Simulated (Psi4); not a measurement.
## SnH$_{2}$ClO$_{2}$: single-point calculation (part 1 of 2)

System: SnH$_{2}$ClO$_{2}$, multiplicity 2.
Method: PBE0/def2-SVP, UKS, dispersion D4, core potentials def2 (Psi4 1.11).

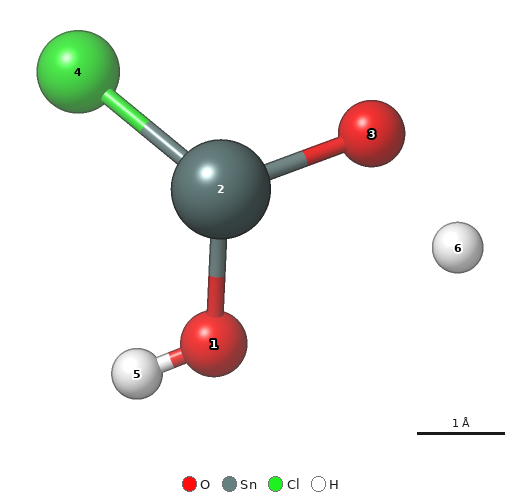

**Figure 1.** The input geometry (ball-and-stick view, seen on its broad side; atoms are numbered from 1 in the order of the input). Sticks mark near contacts. Bond lengths as drawn: Cl–Sn 2.35 Å, H–O 0.96 Å and O–Sn 1.96 to 1.97 Å.

Input (clh2o2sn.inp):
```
memory 1.6 GB

molecule system {
  0 2
  O
  Sn 1 1.968863
  O 2 1.960484 1 101.94816
  Cl 2 2.349444 3 108.00071 1 -114.81957
  H 1 0.96187 2 114.27193 3 -158.51774
  H 3 1.7352 2 110.73951 1 -18.94983
  symmetry c1
}

set globals {
  reference uks
}

set reference uhf
set stability_analysis follow
set max_attempts 5
energy("scf/def2-SVP")
set reference uks
set stability_analysis none
set guess read
set guess_mix false

E, wfn = energy("pbe0-d4/def2-SVP", return_wfn=True)
```

Launched with:
```bash
psi4 -i clh2o2sn.inp -o clh2o2sn.out -n 1
```

Log:
```
Psi4 1.11 release

   => Loading Basis Set <=

    Name: DEF2-SVP
    Role: ORBITAL
    Keyword: BASIS

    !!!  WARNING: ECP capability is in beta. Please check occupations closely.  !!!

         ---------------------------------------------------------
                                   SCF
                              UHF Reference
                        1 Threads,   1525 MiB Core
         ---------------------------------------------------------

  ==> Geometry <==

    Molecular point group: c1
    Full point group: C1

    Geometry (in Angstrom), charge = 0, multiplicity = 2:

       Center              X                  Y                   Z               Mass
    ------------   -----------------  -----------------  -----------------  -----------------
         O           -0.374379011156     0.005750332053    -1.960778589575    15.994914619570
         SN          -0.374379011156     0.005750332053     0.008084410425   119.902201630000
         O           -0.374379011156    -1.912260398476     0.413956744827    15.994914619570
         CL           1.653679619412     0.910244161800     0.775388921076    34.968852682000
         H           -0.053266753515     0.821682050875    -2.356172374442     1.007825032230
         H           -0.901353983602    -2.831163531602    -0.960391628166     1.007825032230

  Running in c1 symmetry.

  Rotational constants: A =      0.15710  B =      0.07507  C =      0.06028 [cm^-1]
  Rotational constants: A =   4709.79172  B =   2250.40860  C =   1807.26616 [MHz]
  Nuclear repulsion =  253.422706183786914

  Charge       = 0
  Multiplicity = 2
  Electrons    = 57
  Nalpha       = 29
  Nbeta        = 28

  ==> Algorithm <==

  SCF Algorithm Type is DF.
  DIIS enabled.
  MOM disabled.
  Fractional occupation disabled.
  Guess Type is SAD.
  Energy threshold   = 1.00e-06
  Density threshold  = 1.00e-06
  Integral threshold = 1.00e-12

  ==> Primary Basis <==

  Basis Set: DEF2-SVP
    Blend: DEF2-SVP
    Number of shells: 36
    Number of basis functions: 82
    Number of Cartesian functions: 87
    Spherical Harmonics?: true
    Max angular momentum: 2

  Core potential: DEF2-SVP
    Number of shells: 4
    Number of ECP primitives: 18
    Number of ECP core electrons: 28
    Max angular momentum: 3

   => Loading Basis Set <=

    Name: (DEF2-SVP AUX)
    Role: JKFIT
    Keyword: DF_BASIS_SCF

  ==> Integral Setup <==

  DFHelper Memory: AOs need 0.029 GiB; user supplied 1.118 GiB.
  SCF_SUBTYPE=INCORE selected. In-core MEM_DF algorithm will be used.
  Using in-core AOs.

  ==> MemDFJK: Density-Fitted J/K Matrices <==

    J tasked:                   Yes
    K tasked:                   Yes
    wK tasked:                   No
    Memory [MiB]:              1144
    Algorithm:                 Core
    Schwarz Cutoff:           1E-12
    Mask sparsity (%):       4.6996
    Fitting Condition:        1E-10

   => Auxiliary Basis Set <=

  Basis Set: (DEF2-SVP AUX)
    Blend: DEF2-UNIVERSAL-JKFIT
    Number of shells: 146
    Number of basis functions: 536
    Number of Cartesian functions: 690
    Spherical Harmonics?: true
    Max angular momentum: 5

  Minimum eigenvalue in the overlap matrix is 3.1204667601E-02.
  Reciprocal condition number of the overlap matrix is 8.1065383252E-03.
    Using symmetric orthogonalization.

  ==> Pre-Iterations <==

  SCF Guess: Superposition of Atomic Densities via on-the-fly atomic UHF (no occupation information).

   -------------------------
    Irrep   Nso     Nmo
   -------------------------
     A         82      82
   -------------------------
    Total      82      82
   -------------------------

  ==> Iterations <==

                           Total Energy        Delta E     RMS |[F,P]|

   @DF-UHF iter SAD:  -820.56707874275139   -8.20567e+02   0.00000e+00
   @DF-UHF iter   1:  -823.00459862853654   -2.43752e+00   9.79494e-03 ADIIS/DIIS
   @DF-UHF iter   2:  -823.05170443795191   -4.71058e-02   1.00915e-02 ADIIS/DIIS
   @DF-UHF iter   3:  -823.33155828181930   -2.79854e-01   1.29083e-03 ADIIS/DIIS
   @DF-UHF iter   4:  -823.33871031739932   -7.15204e-03   7.20602e-04 ADIIS/DIIS
   @DF-UHF iter   5:  -823.34158061431219   -2.87030e-03   2.59090e-04 ADIIS/DIIS
   @DF-UHF iter   6:  -823.34256857897719   -9.87965e-04   1.57654e-04 ADIIS/DIIS
   @DF-UHF iter   7:  -823.34311343454192   -5.44856e-04   1.79660e-04 ADIIS/DIIS
   @DF-UHF iter   8:  -823.34236539252379    7.48042e-04   1.20249e-04 ADIIS/DIIS
   @DF-UHF iter   9:  -823.34202514455967    3.40248e-04   4.93463e-05 DIIS
   @DF-UHF iter  10:  -823.34206065403441   -3.55095e-05   2.72479e-05 DIIS
   @DF-UHF iter  11:  -823.34208123170902   -2.05777e-05   1.16454e-05 DIIS
   @DF-UHF iter  12:  -823.34208488722493   -3.65552e-06   7.75113e-06 DIIS
   @DF-UHF iter  13:  -823.34208687075352   -1.98353e-06   5.90122e-06 DIIS
   @DF-UHF iter  14:  -823.34208855064787   -1.67989e-06   4.49631e-06 DIIS
   @DF-UHF iter  15:  -823.34209002941486   -1.47877e-06   2.87820e-06 DIIS
   @DF-UHF iter  16:  -823.34209072786473   -6.98450e-07   1.52956e-06 DIIS
   @DF-UHF iter  17:  -823.34209087767499   -1.49810e-07   8.31461e-07 DIIS
  Energy and wave function converged.

    Negative totally symmetric eigenvalue detected: -0.169610
    Wavefunction unstable!
    Lowest UHF->UHF stability eigenvalues:
       A -0.169610

    Rotating orbitals by 0.5 * pi / 2 radians along unstable eigenvector.
    Running SCF again with the rotated orbitals.
   @DF-UHF iter  18:  -823.09231626956671   -8.23092e+02   4.57368e-03 ADIIS/DIIS
   @DF-UHF iter  19:  -823.34662577775850   -2.54310e-01   1.79393e-03 ADIIS/DIIS
   @DF-UHF iter  20:  -823.38096056848076   -3.43348e-02   7.54179e-04 ADIIS/DIIS
   @DF-UHF iter  21:  -823.38566288361176   -4.70232e-03   3.20710e-04 ADIIS/DIIS
   @DF-UHF iter  22:  -823.38687080484453   -1.20792e-03   1.40671e-04 ADIIS/DIIS
   @DF-UHF iter  23:  -823.38718500317668   -3.14198e-04   6.00540e-05 DIIS
   @DF-UHF iter  24:  -823.38722846903829   -4.34659e-05   2.98803e-05 DIIS
   @DF-UHF iter  25:  -823.38724051266831   -1.20436e-05   2.09915e-05 DIIS
   @DF-UHF iter  26:  -823.38725277336800   -1.22607e-05   1.43148e-05 DIIS
   @DF-UHF iter  27:  -823.38726089147644   -8.11811e-06   9.23476e-06 DIIS
   @DF-UHF iter  28:  -823.38726469118660   -3.79971e-06   5.34981e-06 DIIS
   @DF-UHF iter  29:  -823.38726590751685   -1.21633e-06   3.48312e-06 DIIS
   @DF-UHF iter  30:  -823.38726632423277   -4.16716e-07   2.91745e-06 DIIS
   @DF-UHF iter  31:  -823.38726680119726   -4.76964e-07   2.33209e-06 DIIS
   @DF-UHF iter  32:  -823.38726725397578   -4.52779e-07   1.72075e-06 DIIS
   @DF-UHF iter  33:  -823.38726750099556   -2.47020e-07   1.22314e-06 DIIS
   @DF-UHF iter  34:  -823.38726763101920   -1.30024e-07   8.00785e-07 DIIS
    Wavefunction stable under totally symmetric rotations.
    Lowest totally symmetric eigenvalue: 0.032914
    Lowest UHF->UHF stability eigenvalues:
       A 0.032914

    Stability analysis over.

  ==> Post-Iterations <==

   @Spin Contamination Metric:   7.820676613E-01
   @S^2 Expected:                7.500000000E-01
   @S^2 Observed:                1.532067661E+00
   @S   Expected:                5.000000000E-01
   @S   Observed:                5.000000000E-01

    Orbital Energies [Eh]
    ---------------------

    Alpha Occupied:

       1A   -104.789920     2A    -20.623292     3A    -20.563489
       4A    -10.552224     5A     -8.029404     6A     -8.023725
       7A     -8.023597     8A     -5.932649     9A     -4.123718
      10A     -4.120304    11A     -4.119325    12A     -1.421197
      13A     -1.406086    14A     -1.390771    15A     -1.386932
      16A     -1.385559    17A     -1.304194    18A     -1.275166
      19A     -1.078654    20A     -0.710044    21A     -0.651106
      22A     -0.614315    23A     -0.573754    24A     -0.559688
      25A     -0.526567    26A     -0.513565    27A     -0.469515
      28A     -0.466009    29A     -0.377668

    Alpha Virtual:

      30A      0.085538    31A      0.102388    32A      0.113532
      33A      0.153382    34A      0.213450    35A      0.284727
      36A      0.332249    37A      0.393250    38A      0.416413
      39A      0.507576    40A      0.513377    41A      0.529265
      42A      0.660610    43A      0.732187    44A      0.762946
      45A      0.816296    46A      0.887221    47A      1.040952
      48A      1.047401    49A      1.054088    50A      1.056994
      51A      1.114543    52A      1.175951    53A      1.192969
      54A      1.235323    55A      1.247242    56A      1.283796
      57A      1.312181    58A      1.318027    59A      1.381881
      60A      1.509556    61A      1.535085    62A      1.608304
      63A      1.713766    64A      1.751218    65A      1.799860
      66A      1.895191    67A      2.078552    68A      2.553482
      69A      2.913952    70A      2.940313    71A      2.988869
      72A      3.009984    73A      3.040787    74A      3.094590
      75A      3.147152    76A      3.334703    77A      3.343689
      78A      4.105514    79A     15.048520    80A     15.710553
      81A     15.852462    82A     52.407705

    Beta Occupied:

       1A   -104.787900     2A    -20.580523     3A    -20.556950
       4A    -10.550083     5A     -8.023186     6A     -8.022490
       7A     -8.020791     8A     -5.926751     9A     -4.120060
      10A     -4.118790    11A     -4.113683    12A     -1.406107
      13A     -1.396857    14A     -1.384144    15A     -1.382813
      16A     -1.380530    17A     -1.269696    18A     -1.146418
      19A     -1.060715    20A     -0.684747    21A     -0.596494
      22A     -0.518914    23A     -0.511488    24A     -0.491628
      25A     -0.482203    26A     -0.465163    27A     -0.461728
      28A     -0.453253

    Beta Virtual:

      29A     -0.025933    30A      0.072649    31A      0.134286
      32A      0.163081    33A      0.184062    34A      0.229205
      35A      0.300095    36A      0.354595    37A      0.411834
      38A      0.429715    39A      0.520897    40A      0.534922
      41A      0.575122    42A      0.636047    43A      0.676164
      44A      0.757614    45A      0.823627    46A      0.891839
      47A      1.045549    48A      1.049630    49A      1.069260
      50A      1.074742    51A      1.132929    52A      1.192469
      53A      1.198482    54A      1.249820    55A      1.266343
      56A      1.296012    57A      1.328024    58A      1.374845
      59A      1.406759    60A      1.519646    61A      1.545923
      62A      1.622160    63A      1.649631    64A      1.710209
      65A      1.732306    66A      1.896525    67A      2.059262
      68A      2.556661    69A      3.011460    70A      3.024537
      71A      3.031307    72A      3.053416    73A      3.114164
      74A      3.126067    75A      3.217965    76A      3.342842
      77A      3.352047    78A      4.109787    79A     15.061539
      80A     15.714046    81A     15.855194    82A     52.410228

    Final Occupation by Irrep:
              A
    DOCC [    28 ]
    SOCC [     1 ]
    NA   [    29 ]
    NB   [    28 ]

  @DF-UHF Final Energy:  -823.38726763101920

   => Energetics <=

    Nuclear Repulsion Energy =            253.4227061837869144
    One-Electron Energy =               -1724.6935793816537625
    Two-Electron Energy =                 647.8836055668476774
    Total Energy =                       -823.3872676310191991

  UHF NO Occupations:
  HONO-2 :   27  A 1.9931168
  HONO-1 :   28  A 1.4934081
  HONO-0 :   29  A 1.0000000
  LUNO+0 :   30  A 0.5065919
  LUNO+1 :   31  A 0.0068832
  LUNO+2 :   32  A 0.0025576
  LUNO+3 :   33  A 0.0016886

Computation Completed

Properties will be evaluated at   0.000000,   0.000000,   0.000000 [a0]

Properties computed using the SCF density matrix

 Multipole Moments:

 ------------------------------------------------------------------------------------
     Multipole            Electronic (a.u.)      Nuclear  (a.u.)        Total (a.u.)
 ------------------------------------------------------------------------------------

 L = 1.  Multiply by 2.5417464519 to convert [e a0] to [Debye]
 Dipole X            :        -25.2077879           24.4370508           -0.7707371
 Dipole Y            :          4.0911755           -3.1386536            0.9525219
 Dipole Z            :          4.3275753           -4.4062179           -0.0786426
 Magnitude           :                                                    1.2278104

 ------------------------------------------------------------------------------------

	total time  =          5 seconds =       0.08 minutes

   => Loading Basis Set <=

    Name: DEF2-SVP
    Role: ORBITAL
    Keyword: BASIS
```

Run time: the Psi4 run behind this (6 atoms in its input) took 11 s of wall time on one thread of AMD EPYC 9R45 (Zen 5). The host was shared, so the time is rough.
